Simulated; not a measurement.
Single-point calculation, with input and output: HfIr3

System: HfIr3 (Pm-3m, 4 atoms in the cell).
Method: DFT, PBEsol, plane waves, PAW, spin-orbit coupling.

The structure was built on a prototype by a generator; it need not be a known phase. Figures and captions count atoms from 1; the log counts them from 0 in places.

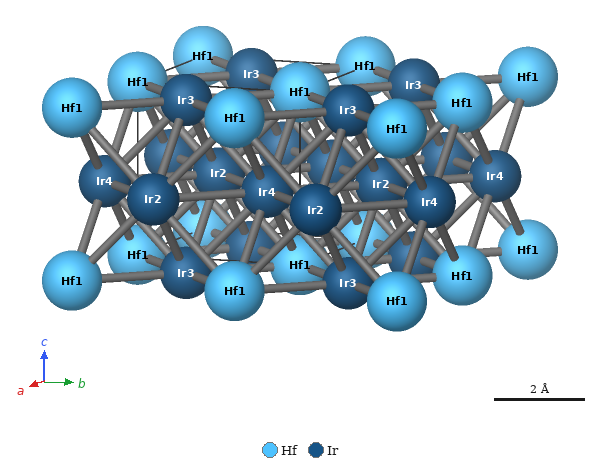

*The input geometry (ball-and-stick view of the cell of the calculation, repeated 2 × 2 × 1, seen slightly off an axis; atoms are numbered from 1 in the order of the input).*

## Input
```yaml
crystal:
  lattice:
    - [3.9259976909, 0.0, 0.0]
    - [0.0, 3.9259976909, 0.0]
    - [0.0, 0.0, 3.9259976909]
  atoms:
    - { symbol: Hf, position: [0.0, 0.0, 0.0] }
    - { symbol: Ir, position: [0.0, 0.5, 0.5] }
    - { symbol: Ir, position: [0.5, 0.5, 0.0] }
    - { symbol: Ir, position: [0.5, 0.0, 0.5] }
basis:
  ecutwfc: 420
  ecutrho_ratio: 4
kpoints:
  mp_grid: { grid: [6, 6, 6] }
hamiltonian:
  xc: pbesol
scf:
  occupations: { method: gaussian, width: 0.05 }
  eigensolver: { kind: davidson }
output:
  forces: true
  stress: true
magnetization:
  noncollinear: true
  spin_orbit: true
```

Run on 8 threads of Arm Neoverse V1, 24 GiB of memory available, shared host.

Command:
```bash
dft run input.yaml --threads 8 --pin off --max-ram 15360MiB --backend cpu --events-out ev --progress --plain --runs-dir out
```

## The program's output
```
Engine: dft, aarch64-unknown-linux-gnu
Pseudopotentials: kind: paw_fr
Pseudopotential: Hf, paw_fr, valence charge 26, recommended cutoff 420 eV (normal), Hf.paw#standard-fr
Pseudopotential: Ir, paw_fr, valence charge 17, recommended cutoff 420 eV (normal), Ir.paw#standard-fr
Functional definition: PBEsol
  exchange = pbesol_x
  correlation = pbesol_c
non-collinear run that drives no moment, with spin-orbit: no starting moment large enough to seed its density (crystal.atoms[].spin), no starting occupations that ask for one, no magnetisation constraint and no magnetic field, so the semilocal B_xc is pinned to zero
Crystal: 4 atoms, lattice volume = 60.513 Å³
Basis set: ecut = 420 eV, 1213 PW (Γ), exchange–correlation on 54×54×54 points (8 copies of the dense FFT grid, shifted against one another)
Bands: 94, of which v1, the nominal top of the filled ones, is band 77 counted from 1 (76 counted from 0)
Symmetry: 48 space group operations + 48 with time reversal
Magnetic group: BNS 221.93 (UNI 1595), of the structure as read, at distance tolerance 3.9e-5 Å
k-points: 20 of 216
Projection manifold: j_resolved (fully-relativistic pseudo-atomic orbitals)
Non-local potential: Hf, projectors of the file, l = 0: 3, l = 1: 4, l = 2: 4, l = 3: 6
Non-local potential: Ir, projectors of the file, l = 0: 3, l = 1: 4, l = 2: 4, l = 3: 2
PAW form: soft (Blöchl's): semilocal exchange-correlation on the pseudo side does not see the compensation charge
PAW frozen core: Hf, regenerated for the run's functional, and the local potential with it (the file was generated under x = pbe(κ = 0.804, μ = 0.2195149727645171), c = pbe(β = 0.06672455060314922))
PAW frozen core: Ir, regenerated for the run's functional, and the local potential with it (the file was generated under x = pbe(κ = 0.804, μ = 0.2195149727645171), c = pbe(β = 0.06672455060314922))
PAW one-centre angular grid: Hf, 590 points (default); XC on 64 Gauss nodes
PAW one-centre angular grid: Ir, 590 points (default); XC on 64 Gauss nodes
Initial density: superposition of atomic densities (chi_scale 0.1, normalization cell, long waves kept (reshape's long-wave potential 0.00 eV rms))
Initial wavefunctions: pseudopotential atomic-orbital guess
Functional: x = pbesol(κ = 0.804, μ = 0.12345679012345678), c = pbesol(β = 0.046)
SCF iter   1: F=—  HF=-51117.166485 eV  |F-HF|=—  |Δ(HF+E_count)|=         —  Δρ=1.80e-1  dr2=4.22e1  dr2_m=0.00e0 (ungated)  ethr=1.00e-1  |M|=0.00e0 ∫|m|=0.00e0 μB  |m|>n=0.0e0 m-floor=0.0e0 τ_xc=0.0e0  β_m=0.30  ⟨swp⟩=3.7  Hψ=6084  notcnv=0
preconditioner: auto → Kerker (q_TF=auto, 2.840 Å⁻¹)  [metal: Δε(μ)=0.024 eV  Ē_g=12.796 eV  σ=0.050 eV  W_gap=0.26  n_scr=26 (ndim 8)  ℏωp=33.4 eV  f_vac=0.000  D(μ)=3.67/eV (n_scr^D=32)]
spin=Noncollinear: Kerker preconditioning applied to the charge; magnetization (m_x, m_y, m_z) channels mix plain (no charge-response kernel on spin).
SCF iter   2: F=—  HF=-51111.974948 eV  |F-HF|=—  |Δ(HF+E_count)|=    5.19e0  Δρ=8.83e-2  dr2=9.59e0  dr2_m=0.00e0 (ungated)  ethr=5.48e-2  |M|=0.00e0 ∫|m|=0.00e0 μB  |m|>n=0.0e0 m-floor=0.0e0 τ_xc=0.0e0  β_m=0.42  ⟨swp⟩=2.4  Hψ=3794  notcnv=0
iter 3 solved again at ethr=7.32e-4 eV; its pass at ethr=1.25e-2 eV (dr2=5.64e-1 eV) is discarded
SCF iter   3: F=—  HF=-51110.250997 eV  |F-HF|=—  |Δ(HF+E_count)|=    1.72e0  Δρ=2.40e-2  dr2=5.69e-1  dr2_m=0.00e0 (ungated)  ethr=7.32e-4  |M|=0.00e0 ∫|m|=0.00e0 μB  |m|>n=0.0e0 m-floor=0.0e0 τ_xc=0.0e0  β_m=0.44  ⟨swp⟩=2.2  Hψ=7842  notcnv=0  defer=2
SCF iter   4: F=—  HF=-51110.184925 eV  |F-HF|=—  |Δ(HF+E_count)|=   6.61e-2  Δρ=1.27e-2  dr2=1.23e-1  dr2_m=0.00e0 (ungated)  ethr=7.32e-4  |M|=0.00e0 ∫|m|=0.00e0 μB  |m|>n=0.0e0 m-floor=0.0e0 τ_xc=0.0e0  β_m=0.72  ⟨swp⟩=3.6  Hψ=4102  notcnv=0  defer=2
SCF iter   5: F=—  HF=-51110.186363 eV  |F-HF|=—  |Δ(HF+E_count)|=   1.44e-3  Δρ=4.02e-3  dr2=8.97e-3  dr2_m=0.00e0 (ungated)  ethr=1.60e-4  |M|=0.00e0 ∫|m|=0.00e0 μB  |m|>n=0.0e0 m-floor=0.0e0 τ_xc=0.0e0  β_m=0.86  ⟨swp⟩=4.0  Hψ=5112  notcnv=0  defer=4
SCF iter   6: F=—  HF=-51110.183122 eV  |F-HF|=—  |Δ(HF+E_count)|=   3.24e-3  Δρ=8.15e-4  dr2=1.01e-3  dr2_m=0.00e0 (ungated)  ethr=1.16e-5  |M|=0.00e0 ∫|m|=0.00e0 μB  |m|>n=0.0e0 m-floor=0.0e0 τ_xc=0.0e0  β_m=0.91  ⟨swp⟩=3.0  Hψ=3844  notcnv=0
SCF iter   7: F=—  HF=-51110.183019 eV  |F-HF|=—  |Δ(HF+E_count)|=   1.03e-4  Δρ=3.95e-4  dr2=1.52e-4  dr2_m=0.00e0 (ungated)  ethr=1.31e-6  |M|=0.00e0 ∫|m|=0.00e0 μB  |m|>n=0.0e0 m-floor=0.0e0 τ_xc=0.0e0  β_m=0.95  ⟨swp⟩=3.0  Hψ=3868  notcnv=0
SCF iter   8: F=—  HF=-51110.182989 eV  |F-HF|=—  |Δ(HF+E_count)|=   3.05e-5  Δρ=9.08e-5  dr2=4.71e-6  dr2_m=0.00e0 (ungated)  ethr=1.97e-7  |M|=0.00e0 ∫|m|=0.00e0 μB  |m|>n=0.0e0 m-floor=0.0e0 τ_xc=0.0e0  β_m=0.98  ⟨swp⟩=3.0  Hψ=3834  notcnv=0
SCF iter   9: F=—  HF=-51110.182988 eV  |F-HF|=—  |Δ(HF+E_count)|=   2.26e-7  Δρ=1.98e-5  dr2=2.04e-7  dr2_m=0.00e0 (ungated)  ethr=6.11e-9  |M|=0.00e0 ∫|m|=0.00e0 μB  |m|>n=0.0e0 m-floor=0.0e0 τ_xc=0.0e0  β_m=0.99  ⟨swp⟩=3.2  Hψ=4294  notcnv=0
SCF iter  10: F=-51110.182988 eV  HF=-51110.182988 eV  |F-HF|=2.84e-8  |Δ(HF+E_count)|=   1.03e-8  Δρ=5.58e-6  dr2=2.74e-8  dr2_m=0.00e0 (ungated)  ethr=2.64e-10  |M|=0.00e0 ∫|m|=0.00e0 μB  |m|>n=0.0e0 m-floor=0.0e0 τ_xc=0.0e0  ⟨swp⟩=4.0  Hψ=4028  notcnv=0
SCF 1 converged in 10 iterations: F = -51110.182988 eV  dr2 = 2.74e-8
  Residual-converged pass: ⟨swp⟩=2.8  Hψ=3441  notcnv=0  max |occ|·‖R‖ = 6.6e-6 eV (tolerance 6.7e-6 eV)  dr2=2.74e-8  dr2_m=0.00e0 (ungated)  dr2_onsite=6.94e-9  max |Δocc| = 1.5e-9
  greatest PAW one-centre occupation: 1.000 electrons in one spin orbital (limit 2), on the Ir atom at site 3 (counted from 0), in its partial waves of l = 0
```

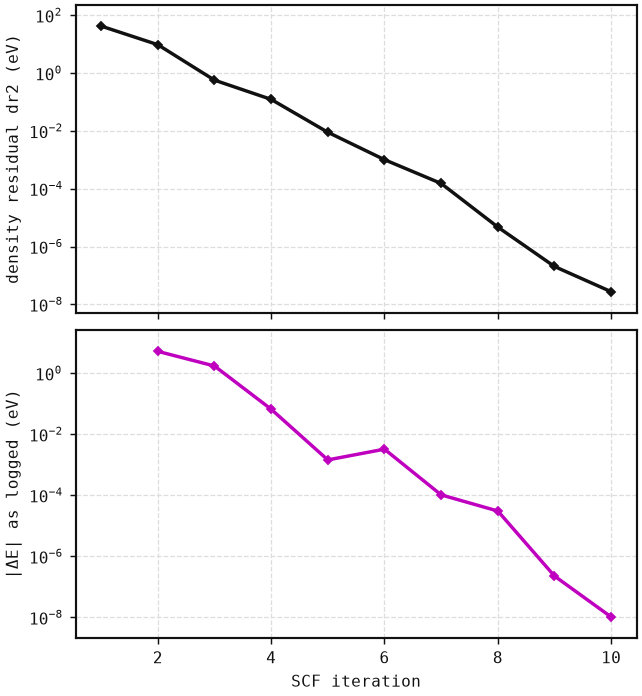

*Convergence of the self-consistent field: density residual dr2 and size of the energy change against the SCF iteration.*

The residual falls at every step.

```
SCF converged after 10 iterations
Magnetization: |M| = 0.0000 μB,  M = (+0.0000, +0.0000, +0.0000) μB
Absolute magnetization: 0.0000 μB (∫|m|)
  site 0: m = (+0.0000, +0.0000, +0.0000) μB, |m| = 0.0000 μB  (R = 1.15 Å)
  site 1: m = (+0.0000, +0.0000, +0.0000) μB, |m| = 0.0000 μB  (R = 1.15 Å)
  site 2: m = (+0.0000, +0.0000, +0.0000) μB, |m| = 0.0000 μB  (R = 1.15 Å)
  site 3: m = (+0.0000, +0.0000, +0.0000) μB, |m| = 0.0000 μB  (R = 1.15 Å)
Free energy (F): -51110.182988 eV
Harris-Foulkes:  -51110.182988 eV  (|F-HF|=2.84e-8)
Internal energy: -51110.176377 eV  (E = F + TS)
E sigma→0 (E₀):  -51110.179683 eV
Entropy (-TS):   -0.006611 eV (-1.653 meV/atom)
Fermi energy:    24.652582 eV
--- Per-component energies (eV) ---
  E_band       = -101.143083
  E_kinetic    = 2294.900580
  E_local      = -7868.491593  (includes V_loc(G=0)·N_el)
  E_nonlocal   = -1035.562275
  E_hartree    = 3476.920716
  E_xc         = -1098.810853
  E_vxc        = -1167.828752  (∫ρ·V_xc dr)
  E_paw        = -34167.088363  (= ΣΔE_a)
  E_vpaw       = 721.993505  (= ΣTr[D̂ρ^β])
  E_aug_tail   = 0.000190  (compensation charges beyond the density's cutoff)
  E_ewald      = -12714.112189
  E_core_change = 2.067411  (= ΣΔE_core)
  E_smearing   = -0.006611  (= −TS)
  E_closure    = 0.000000  (closes the sum)
  Σ components = -51110.182988   (vs F -51110.182988, Δ=0.00e0)
--- Forces (eV/Å), atoms counted from 1 ---
  atom   1  Hf    -0.00000000    -0.00000000     0.00000000
  atom   2  Ir     0.00000000    -0.00000000     0.00000000
  atom   3  Ir     0.00000000     0.00000000     0.00000000
  atom   4  Ir     0.00000000     0.00000000     0.00000000
  max |Σ_I F_I| component: 6.75e-27 eV/Å
--- Stress (GPa, compression-positive) ---
       -0.528088       0.000000      -0.000000
        0.000000      -0.528088       0.000000
        0.000000       0.000000      -0.528088
  P = ⅓ Tr σ = -0.5281 GPa (-5.281 kbar)
```

## Key numbers

| quantity | value |
| --- | --- |
| outcome | converged |
| space group (tolerance 0.01 Å) | Pm-3m (221) |
| electrons treated | 77 |
| free energy | −51110.1830 eV |
| Fermi energy | 24.653 eV |
| net moment of the cell | 0.00 μB |
| integrated absolute moment | 0.00 μB |
| pressure | −0.53 GPa |
| largest force (length of the vector) | under 0.001 eV/Å |
| wall time | 8.8 s (CPU time 65 s) |
| peak memory | 1.1 GiB |

Settings chosen away from the usual ones: scf.eigensolver.kind = "davidson".
